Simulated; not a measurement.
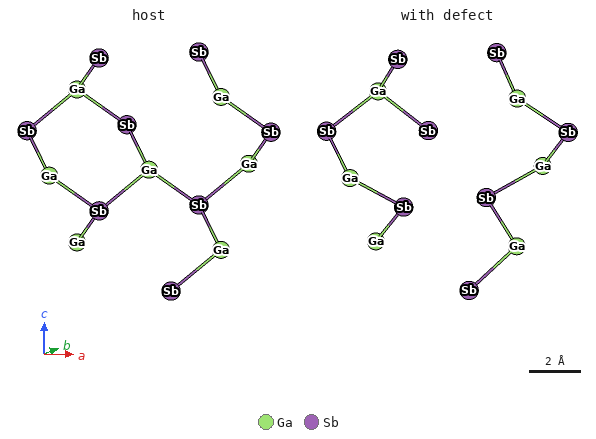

Left: perfect GaSb. Right: the same region with one point defect, after relaxing the atoms in a supercell of 64 sites. A ball-and-stick model of the atoms within 6.0 Å of one point, in a slice 4.2 Å thick across the line of sight, seen slightly off an axis.

Computed with DFT, PBEsol, PAW, plane waves. Set-up: plane-wave cutoff 420 eV; k-point mesh 1 × 1 × 1; mesh shifted by (0.25, 0.25, 0.25); collinear spin. Fermi-Dirac smearing of 0.01 eV. A uniform background neutralises the charged cell. The axes drawn are those of the host's conventional cell.

What kind of defect was made?

A gallium atom is taken out (a vacancy).

The charge state of the cell is −2.

How does the lattice respond?

Around the empty Ga site the host had 4 Sb at 2.65 Å; after relaxation the nearest atoms are 4 Sb at 2.09 to 2.34 Å. Of the host's atoms, an antimony atom moves furthest from its site, by 0.56 Å. The cell's net moment is 0.91 μB.

Limits of the set-up: the cell is charged, on a uniform background, and energies carry no finite-size correction.

Run time: the PBEsol relaxation behind this (63 atoms in its input) took 7.9 s on one NVIDIA GB200 GPU, with 8 threads of Arm Neoverse V2. The machine was shared, so the time is rough. The program was a development build.
